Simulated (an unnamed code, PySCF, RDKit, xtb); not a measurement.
# KSiPHS: from the formula to a structure, part 2 of 2

Given the formula KSiPHS (odd number of electrons) and nothing else, which arrangement of the atoms is the most stable in the gas at 298.15 K, and what are its properties?

xtb, the unnamed code and PySCF; isolated molecules.

## Step 9: Energies at the top level

Single points at CCSD(T)/def2-SVP + MP2/def2-TZVPP - MP2/def2-SVP on the refined geometries decide the order.

c345b, CCSD(T)/def2-SVP:

input.yaml reads:

```yaml
crystal:
  periodic: [false, false, false]
  atoms:
    - {symbol: K, position_ang: [1.805295, 1.134772, -0.948956]}
    - {symbol: P, position_ang: [0.692004, -1.296228, -2.591413]}
    - {symbol: S, position_ang: [-1.231008, 1.148538, -0.670389]}
    - {symbol: Si, position_ang: [-1.014017, -0.739017, -1.405040]}
    - {symbol: H, position_ang: [0.469132, -2.704600, -2.535914]}
basis:
  gaussian: {orbitals: def2-SVP}
magnetization: {spin_polarized: true, initial_magnetization: 1}
correlation: {method: ccsd_t, frozen_orbitals: {Si: 5, S: 5, P: 5, H: 0, K: 5}}
scf: {omitted_lower_state_checks: [cluster_reference]}
```

Run with:

```bash
$ dft run input.yaml --threads 1 --pin off --max-ram 2610MiB --events-out events.jsonl --progress --plain --runs-dir runs
```

The log of the run (excerpt; [...] marks lines left out):

```text
Warning: RAYON_NUM_THREADS=1 ignored (pool sized by the plan → 1); use --threads N
Functional definition: HF
  name "HF"
[...]
763 factors; integrals over basis functions are off by at most 1.3e-3 eV
[...]
mean field -44261.85005039 eV, -1626.5929875924 hartree, gradient 1.7e-6 eV, S^2 0.771255; 3 other end points of the search recorded, 0 dependent functions left out
20 core orbitals not correlated: weight in the atoms' cores, before any rotation towards them, 1.000 or more for the frozen orbitals, at most 0.000 for the correlated occupied ones
reference -44261.85005039 eV, -1626.5929875924 hartree; 13, 12 occupied and 50, 51 virtual orbitals, 763 factors
second order -9.94168858 eV of doubles, -0.00000000 eV of singles
cycle   1  -10.57872590 eV  change   -6.4e-1 eV  update   1.1e-1
[...]
cycle  14  -11.00319365 eV  change    1.3e-5 eV  update   2.5e-5
perturbative correction -0.46485226 eV, -0.0170830054 hartree
Total energy: -44273.31809630 eV, -1627.0144305062 hartree
Checks for a lower state left out: cluster_reference
```

Wall time 35 s (1 thread of Intel Xeon at 2.50GHz (Skylake/Cascade Lake), shared host).

## Step 10: c345b at MP2/def2-TZVPP

input.yaml: that of step 9 with these lines changed.

```diff
@@ -9,5 +9,9 @@
 basis:
-  gaussian: {orbitals: def2-SVP}
-magnetization: {spin_polarized: true, initial_magnetization: 1}
-correlation: {method: ccsd_t, frozen_orbitals: {Si: 5, S: 5, P: 5, H: 0, K: 5}}
-scf: {omitted_lower_state_checks: [cluster_reference]}
+  gaussian:
+    orbitals: def2-TZVPP
+magnetization:
+  spin_polarized: true
+  initial_magnetization: 1
+correlation:
+  method: mp2
+  frozen_orbitals: {Si: 5, S: 5, P: 5, H: 0, K: 5}
```

Run with:

```bash
$ dft run input.yaml --threads 1 --pin off --max-ram 2610MiB --events-out events.jsonl --progress --plain --runs-dir runs
```

The log of the run:

```text
Warning: RAYON_NUM_THREADS=1 ignored (pool sized by the plan → 1); use --threads N
Functional definition: HF
  name "HF"
  exchange = exact_x
  correlation = 0
1141 factors; integrals over basis functions are off by at most 1.0e-3 eV
mean field evaluation 1: about -44271.8830 eV, gradient 1.4e1 eV
mean field evaluation 2: about -44271.8896 eV, gradient 1.4e1 eV
mean field evaluation 4: about -44273.5557 eV, gradient 2.3e0 eV
mean field evaluation 8: about -44273.6607 eV, gradient 2.1e-1 eV
mean field evaluation 16: about -44273.3622 eV, gradient 2.0e0 eV
mean field -44273.66325102 eV, -1627.0271147083 hartree, gradient 2.9e-6 eV, S^2 0.777363; 3 other end points of the search recorded, 0 dependent functions left out
20 core orbitals not correlated: weight in the atoms' cores, before any rotation towards them, 1.000 or more for the frozen orbitals, at most 0.000 for the correlated occupied ones
reference -44273.66325102 eV, -1627.0271147083 hartree; 13, 12 occupied and 140, 141 virtual orbitals, 1141 factors
second order -15.82923527 eV of doubles, -0.00000000 eV of singles
Total energy: -44289.49248630 eV, -1627.6088283752 hartree
```

It took 41 s on 1 thread of Intel Xeon at 2.50GHz (Skylake/Cascade Lake), shared host.

## Step 11: c407 at CCSD(T)/def2-SVP

input.yaml reads:

```yaml
crystal:
  periodic: [false, false, false]
  atoms:
    - {symbol: K, position_ang: [-0.922735, 0.991181, 1.685906]}
    - {symbol: P, position_ang: [1.109002, -1.428077, 1.015247]}
    - {symbol: S, position_ang: [-0.471336, 0.921150, -1.324395]}
    - {symbol: Si, position_ang: [0.234585, -0.930434, -0.848551]}
    - {symbol: H, position_ang: [0.100003, -2.006758, -1.883937]}
basis:
  gaussian:
    orbitals: def2-SVP
magnetization:
  spin_polarized: true
  initial_magnetization: 1
correlation:
  method: ccsd_t
  frozen_orbitals: {Si: 5, S: 5, P: 5, H: 0, K: 5}
scf:
  omitted_lower_state_checks: [cluster_reference]
```

Run with:

```bash
$ dft run input.yaml --threads 1 --pin off --max-ram 2610MiB --events-out events.jsonl --progress --plain --runs-dir runs
```

The log of the run (excerpt; [...] marks lines left out):

```text
Warning: RAYON_NUM_THREADS=1 ignored (pool sized by the plan → 1); use --threads N
Functional definition: HF
  name "HF"
[...]
763 factors; integrals over basis functions are off by at most 7.4e-4 eV
[...]
mean field -44262.07569340 eV, -1626.6012798201 hartree, gradient 3.6e-6 eV, S^2 0.777330; 5 other end points of the search recorded, 0 dependent functions left out
20 core orbitals not correlated: weight in the atoms' cores, before any rotation towards them, 1.000 or more for the frozen orbitals, at most 0.000 for the correlated occupied ones
reference -44262.07569340 eV, -1626.6012798201 hartree; 13, 12 occupied and 50, 51 virtual orbitals, 763 factors
second order -9.66838106 eV of doubles, -0.00000000 eV of singles
cycle   1  -10.38017797 eV  change   -7.1e-1 eV  update   9.9e-2
[...]
cycle  16  -10.78063779 eV  change   -8.5e-7 eV  update   2.9e-5
perturbative correction -0.41748233 eV, -0.0153421927 hartree
Total energy: -44273.27381352 eV, -1627.0128031441 hartree
Checks for a lower state left out: cluster_reference
```

Run time: 40 s. Hardware: 1 thread of Intel Xeon at 2.50GHz (Skylake/Cascade Lake), shared host.

## Step 12: Free energies and the winner

Energies in kcal/mol from c345b; G adds the thermal terms to the CCSD(T)/def2-SVP + MP2/def2-TZVPP - MP2/def2-SVP energy. The columns left of the relaxed level are at the tight-binding geometries.

```tsv
label	SMILES	spin	GFN2-xTB	HF/STO-3G	r2SCAN-D4/def2-SVP	r2SCAN-D4/def2-SVP, relaxed	HF/def2-SVP	MP2/def2-SVP	CCSD(T)/def2-SVP + MP2/def2-TZVPP - MP2/def2-SVP	G	share at equilibrium	T1
c345b	[Si]1[PH][K][S]1 ‡	doublet	0.0	0.0	0.0	0.0	0.0	0.0	0.0	0.0	95.7 %	0.021
c407	[SiH]1[P][K][S]1 ‡	doublet	2.2	-3.1	2.2	2.4	-5.2	1.1	1.7	1.8	4.3 %	0.019
c653a	[PH][Si][S][K] ‡	doublet	6.0	17.0	9.6	10.8	12.7	11.7	9.5	9.1	< 0.1 %	0.025
```

‡ marks the bonded skeleton alone, with all bonds drawn single: no Lewis structure was assigned that passes a check against the bond lengths.

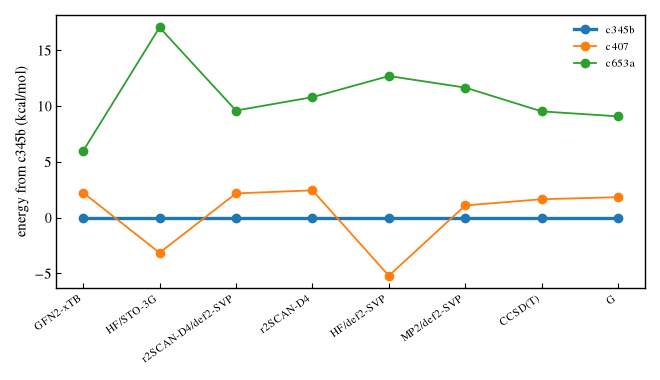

The finalists at each level, measured from c345b.

Lowest found: c345b, `[Si]1[PH][K][S]1` ‡, a doublet of point group C1. Bond lengths: K1–P2 3.138 Å, K1–S3 3.049 Å, P2–Si4 2.151 Å, S3–Si4 2.037 Å, P2–H5 1.427 Å. Angles: K1–P2–Si4 78.0°, P2–K1–S3 72.4°, K1–S3–Si4 81.8°, P2–Si4–S3 121.6°, K1–P2–H5 143.1°, Si4–P2–H5 96.3°.

```xyz
5

K     1.8053    1.1348   -0.9490
P     0.6920   -1.2962   -2.5914
S    -1.2310    1.1485   -0.6704
Si   -1.0140   -0.7390   -1.4050
H     0.4691   -2.7046   -2.5359
```

‡ marks the bonded skeleton alone, with all bonds drawn single: no Lewis structure was assigned that passes a check against the bond lengths.

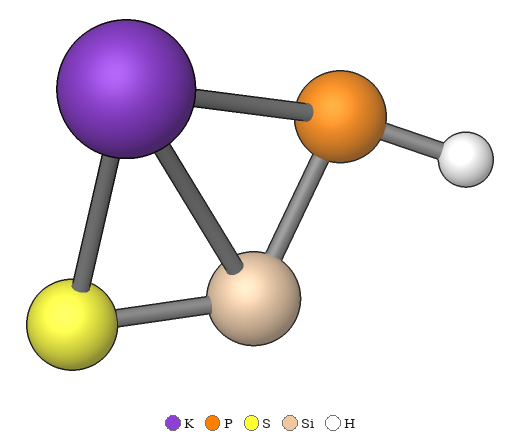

The lowest structure found, seen from a chosen angle (potassium purple, phosphorus orange, sulfur yellow, silicon light orange, hydrogen white).

## Step 13: Density, orbitals and dipole (PBE0/def2-TZVPD)

input.yaml reads:

```yaml
crystal:
  periodic: [false, false, false]
  atoms:
    - {symbol: K, position_ang: [1.805295, 1.134772, -0.948956]}
    - {symbol: P, position_ang: [0.692004, -1.296228, -2.591413]}
    - {symbol: S, position_ang: [-1.231008, 1.148538, -0.670389]}
    - {symbol: Si, position_ang: [-1.014017, -0.739017, -1.405040]}
    - {symbol: H, position_ang: [0.469132, -2.704600, -2.535914]}
basis:
  gaussian: {orbitals: def2-TZVPD}
magnetization: {spin_polarized: true, initial_magnetization: 1}
hamiltonian: {xc: {name: PBE0}}
output: {forces: true, orbitals: {seedname: orbitals}}
```

Run with:

```bash
$ dft run input.yaml --threads 1 --pin off --max-ram 2610MiB --events-out events.jsonl --progress --plain --runs-dir runs
```

The log of the run (excerpt; [...] marks lines left out):

```text
Warning: RAYON_NUM_THREADS=1 ignored (pool sized by the plan → 1); use --threads N
Functional definition: PBE0
  name "PBE0"
[...]
1329 factors; their error is unknown
[...]
mean field -44329.93301982 eV, -1629.0949905705 hartree, gradient 1.1e-5 eV, S^2 0.758360; 0 other end points of the search recorded, 0 dependent functions left out
[...]
reference -44329.93307070 eV, -1629.0949924404 hartree; 33, 32 occupied and 144, 145 virtual orbitals, 1329 factors
Total energy: -44329.93307070 eV, -1629.0949924404 hartree
Atom 0 at     1.805295     1.134772    -0.948956 Å, force    -0.056674    -0.033747    -0.005686 eV/Å
Atom 1 at     0.692004    -1.296228    -2.591413 Å, force    -0.162793    -0.083510     0.092563 eV/Å
Atom 2 at    -1.231008     1.148538    -0.670389 Å, force     0.070787    -0.349738    -0.138639 eV/Å
Atom 3 at    -1.014017    -0.739017    -1.405040 Å, force     0.147056     0.280461     0.021095 eV/Å
Atom 4 at     0.469132    -2.704600    -2.535914 Å, force     0.001625     0.186534     0.030667 eV/Å
Dipole moment:     1.509196     0.687589     0.395270 e Å
```

It took 33 s on 1 thread of Intel Xeon at 2.50GHz (Skylake/Cascade Lake), shared host; peak memory 0.64 GiB.

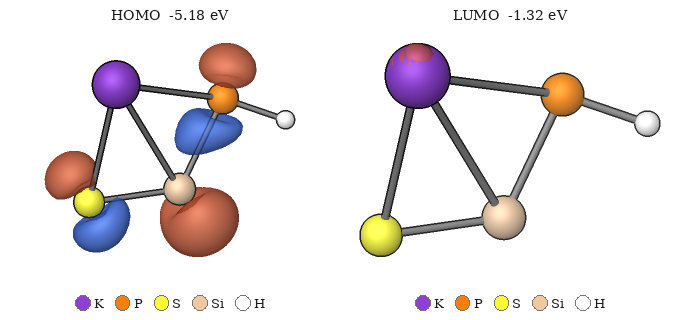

Frontier orbitals of this run (spin up), surfaces at ±0.2 Å^-3/2.

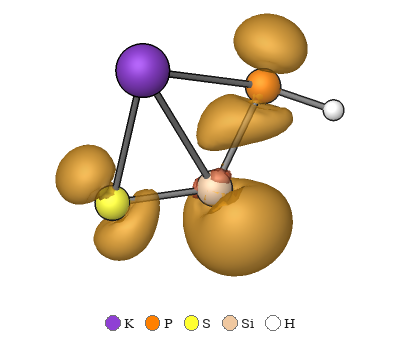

Spin density, surfaces at ±0.03 e/Å³.

## Step 14: Frequencies after a tight-binding relaxation (GFN2-xTB)

start.xyz reads:

```xyz
5
c345b
K      1.805295     1.134772    -0.948956
P      0.692004    -1.296228    -2.591413
S     -1.231008     1.148538    -0.670389
Si    -1.014017    -0.739017    -1.405040
H      0.469132    -2.704600    -2.535914
```

Run with:

```bash
$ xtb start.xyz --gfn 2 --ohess tight --uhf 1
```

The log of the run (excerpt; [...] marks lines left out):

```text
* xtb version 6.7.1
[...]
          :  # basis functions                  35          :
[...]
          :  # electrons                        17          :
[...]
          :  Hamiltonian                  GFN2-xTB          :
[...]
          :  net charge                          0          :
          :  unpaired electrons                  1          :
[...]
   *** convergence criteria satisfied after 19 iterations ***
[...]
   *** GEOMETRY OPTIMIZATION CONVERGED AFTER 12 ITERATIONS ***
[...]
   *** convergence criteria satisfied after 3 iterations ***
[...]
         ::                     SUMMARY                     ::
         :::::::::::::::::::::::::::::::::::::::::::::::::::::
         :: total energy              -8.225163645437 Eh    ::
         :: gradient norm              0.001551592532 Eh/a0 ::
         :: HOMO-LUMO gap              1.252250964831 eV    ::
         ::.................................................::
         :: SCC energy                -8.268208170138 Eh    ::
         :: -> isotropic ES            0.068975664755 Eh    ::
         :: -> anisotropic ES         -0.004360511958 Eh    ::
         :: -> anisotropic XC         -0.001010757593 Eh    ::
         :: -> dispersion             -0.004704188235 Eh    ::
         :: repulsion energy           0.043044524701 Eh    ::
         :: add. restraining           0.000000000000 Eh    ::
         :: total charge              -0.000000000000 e     ::
         :::::::::::::::::::::::::::::::::::::::::::::::::::::
[...]
         9        1.0082           -0.3222480              -8.7688 (HOMO)
        10                         -0.2762294              -7.5166 (LUMO)
[...]
     #   Z          covCN         q      C6AA      α(0)
     1  19 K        2.214     0.615   155.073    39.454
     2  15 P        2.693    -0.578   189.961    24.828
     3  16 S        1.609    -0.513   164.075    21.567
     4  14 Si       2.521     0.454   177.539    29.205
     5   1 H        0.978     0.022     2.689     2.563
[...]
          | TOTAL ENERGY               -8.225163645435 Eh   |
          | TOTAL ENTHALPY             -8.206364950981 Eh   |
          | TOTAL FREE ENERGY          -8.246966080738 Eh   |
          | GRADIENT NORM               0.001551484347 Eh/α |
[...]
```

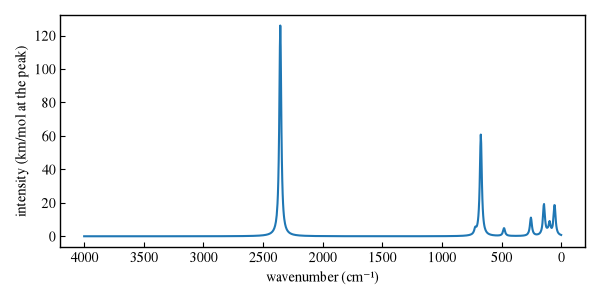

Harmonic infrared spectrum, unscaled, lines broadened by 10 cm⁻¹.

## Step 15: Electronic excitations (TD-PBE0/def2-SVPD)

input.xyz reads:

```xyz
5

K      1.805295     1.134772    -0.948956
P      0.692004    -1.296228    -2.591413
S     -1.231008     1.148538    -0.670389
Si    -1.014017    -0.739017    -1.405040
H      0.469132    -2.704600    -2.535914
```

calc.py reads:

```python
# HKPSSi
from pyscf import gto, dft, tdscf

mol = gto.M(
    atom='input.xyz',
    spin=1,
    basis='def2-svpd',
    verbose=3,
    max_memory=1860,
)

mf = dft.UKS(mol, xc='pbe0')
mf = mf.density_fit(auxbasis='def2-universal-jkfit')
mf.max_cycle = 100
mf.grids.level = 2
mf.kernel()
if not mf.converged:
    mf = mf.newton().run(mf.mo_coeff, mf.mo_occ)

e_tot = mf.e_tot
print(f'total energy: {e_tot:.8f} hartree')

td = tdscf.TDA(mf)
td.nstates = 5
td.kernel()
td.analyze()
roots = td.e * 27.211386
osc = td.oscillator_strength()
print('state   eV      nm      f')
for i, (w, f) in enumerate(zip(roots, osc), 1):
    print('%3d %9.4f %8.1f %9.5f' % (i, w, 1239.842 / w, f))
```

Run with:

```bash
$ OMP_NUM_THREADS=1 python calc.py
```

The log of the run:

```text
WARN: HOMO -0.193851719894502 >= LUMO -0.193851719894502

converged SCF energy = -1628.67421831214  <S^2> = 0.75737627  2S+1 = 2.0073627
total energy: -1628.67421831 hartree
```

Time ran out before the run finished.

## Step 16: Results

This closing draws on all 2 parts.

| quantity | value |
| --- | --- |
| lowest structure found | [Si]1[PH][K][S]1 ‡, doublet, C1 |
| next finalist | [SiH]1[P][K][S]1 ‡, doublet, 1.8 kcal/mol higher in G |
| share at equilibrium, among the finalists | 95.7 % |
| funnel | 113 starts, 35 minima at GFN2-xTB, 16 screening runs, 6 relaxed, 3 ranked |
| harmonic wavenumbers, lowest and highest (r2SCAN-D4/def2-SVP) | 69 and 2403 cm⁻¹ |
| rotational constants, same geometry | 0.0768, 0.07162, 0.03776 cm⁻¹ |
| dipole moment (PBE0/def2-TZVPD) | 8.19 D |
| HOMO energy (highest over α and β) (PBE0/def2-TZVPD) | -5.18 eV |
| LUMO energy (lowest over α and β) (PBE0/def2-TZVPD) | -2.47 eV |

What this shows: The search ends on `[Si]1[PH][K][S]1` ‡. The margin, 1.8 kcal/mol, is modest. r2SCAN-D4/def2-SVP, r2SCAN-D4/def2-SVP, relaxed and MP2/def2-SVP already put its bonding pattern lowest among the structures in one piece; GFN2-xTB favours the doublet [K][S]1[Si][PH]1 ‡ (c741a, not a finalist); HF/STO-3G and HF/def2-SVP favour the doublet [SiH]1[P][K][S]1 ‡. 16 minima inside the window were never screened. Lowest found is not proven lowest: the search is finite, and each finalist counts with one conformer.

‡ marks the bonded skeleton alone, with all bonds drawn single: no Lewis structure was assigned that passes a check against the bond lengths.
